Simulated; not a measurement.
# CH$_{7}$NSi···HF: what the fields show

The calculation's input:

```
crystal:
  periodic: [false, false, false]
  atoms:
    - {symbol: Si, position_ang: [-1.286433, 0.684661, -0.428071]}
    - {symbol: F, position_ang: [-0.229855, -1.532457, 2.158242]}
    - {symbol: H, position_ang: [-1.144433, 1.489533, -1.674513]}
    - {symbol: H, position_ang: [-1.264428, 1.602365, 0.735312]}
    - {symbol: H, position_ang: [-2.541652, -0.100772, -0.484741]}
    - {symbol: H, position_ang: [-0.175083, -1.145342, 1.280902]}
    - {symbol: N, position_ang: [0.026571, -0.453667, -0.214500]}
    - {symbol: C, position_ang: [1.391422, 0.072318, -0.161271]}
    - {symbol: H, position_ang: [-0.031014, -1.255368, -0.831073]}
    - {symbol: H, position_ang: [1.436555, 0.873932, 0.578758]}
    - {symbol: H, position_ang: [1.735939, 0.473087, -1.120749]}
    - {symbol: H, position_ang: [2.082511, -0.708191, 0.161803]}
basis:
  gaussian: {orbitals: def2-TZVPP}
hamiltonian: {xc: pbe0, dispersion: d4}
output: {orbitals: {seedname: orbitals}}
```

Launched as:

```sh
dft run in.yaml --threads 4 --pin off --events-out ev --progress --plain --max-ram 9574MiB
```

The product side of a reaction path; geometry: PBE0-D4/def2-TZVP.

Computed with RKS PBE0-D4/def2-TZVPP.

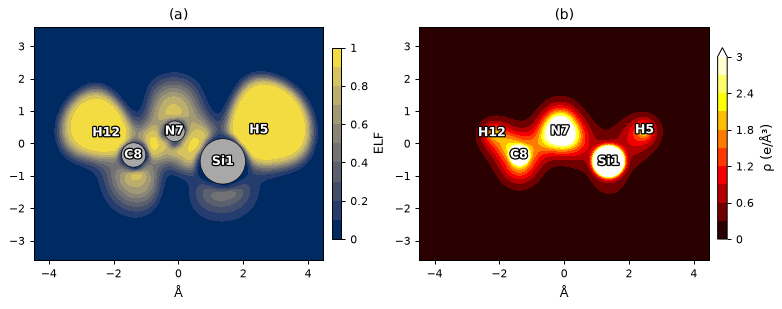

Figure 1. (a) electron localisation function; (b) total electron density on the plane of atoms H5, Si1 and N7. Grey discs cover the atomic cores in the ELF map.

Q: Interpret the plot.

A: The section cuts through Si, H, N and C sites. C–N (1.46 Å): the density is about 1.9 e/Å³ at the midpoint; the ELF peaks at about 0.90 between the atoms; a covalent bond. Si–N (1.75 Å): ρ at the midpoint is about 1.1 e/Å³; the ELF peaks at about 0.90 between the atoms: a polar covalent bond. C–H (1.09 Å): the density is about 2 e/Å³ at the midpoint; the ELF climbs to about 1 towards the hydrogen, as it does in any bond to H; an ordinary covalent bond to hydrogen. Si–H (1.48 Å): the density is about 0.82 e/Å³ at the midpoint; the ELF climbs to about 1 towards the hydrogen.

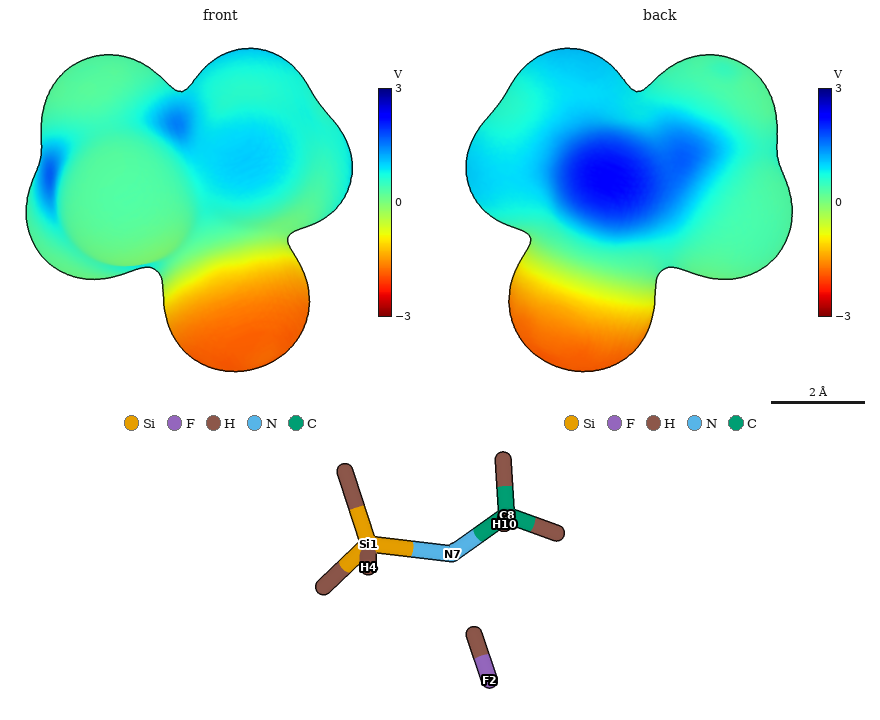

Figure 2. The molecular electrostatic potential painted on the density surface at 0.002 e/bohr³, seen from the front and from behind; the colour scale runs from red (negative) to blue (positive). The bare structure is drawn below in the same view.

Q: Describe the electrostatic potential map.

A: The most negative region (about −1.9 V) lies over F2, the most positive (about +2.2 V) over H9.

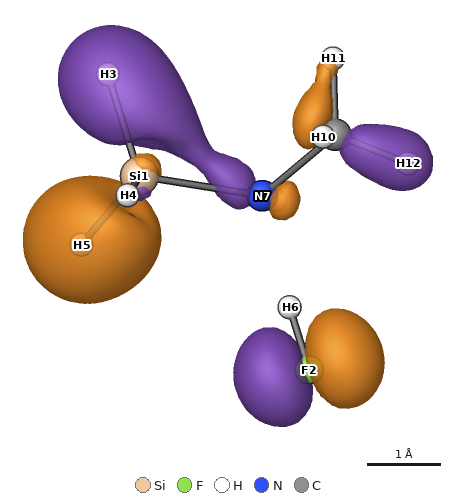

Figure 3. The HOMO−1 at ±0.15 Å⁻³ᐟ² (orange and purple are the two phases), seen across its widest extent.

Q: What is the character of this orbital?

A: By Hirshfeld shares it lies mainly on F2 (about 30 %), Si1 (about 25 %), H5 (about 20 %) and H3 (about 15 %). Its energy is −10.02 eV.

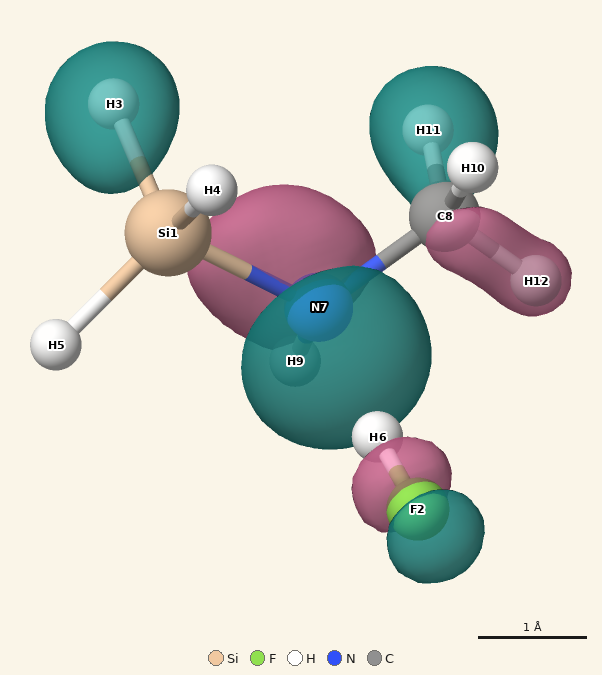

Figure 4. The HOMO at ±0.15 Å⁻³ᐟ² (teal and pink are the two phases), seen at a tilt.

Q: Where does this orbital lie, and at what energy?

A: It lies mainly on N7 (about 50 %), Si1 (about 10 %), C8 (about 10 %), F2 (about 10 %), H3 (about 5 %) and H11 (about 5 %). Its energy is −8.03 eV.

The PBE0-D4/def2-TZVPP run behind this (12 atoms in its input) took 2.1 s on 4 threads of Arm Neoverse V2. The host was shared with other jobs. The program was a development build.
